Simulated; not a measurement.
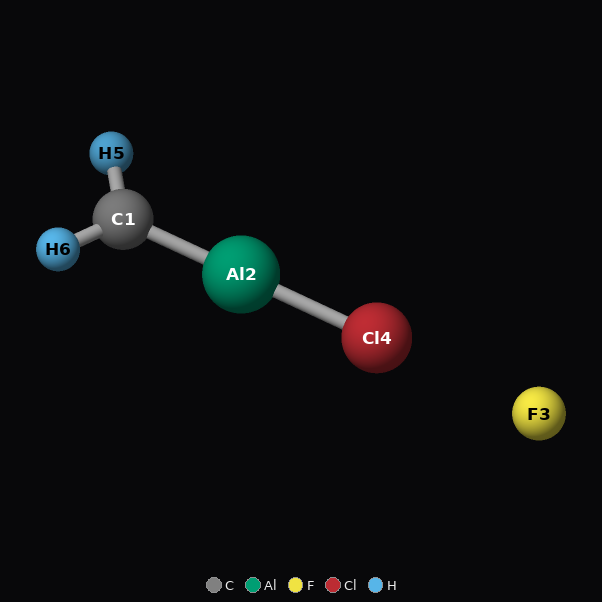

Atoms carry their numbers in the input. The species has charge −1 and is a spin singlet. The geometry was computed by an optimisation with PBE0-D4/def2-TZVPD. No frequency run is at hand to confirm it as a minimum.

What are the angles Al2–C1–H5, H5–C1–H6, C1–Al2–Cl4?

```csv
angle,degrees
Al2–C1–H5,122.4
H5–C1–H6,115.2
C1–Al2–Cl4,179.9
```

Timing: a run of the PBE0-D4/def2-TZVPD calculation behind this (6 atoms in its input) needed 85 s (wall time) on 2 threads of Arm Neoverse V2. The host was shared, and the program was a development build.
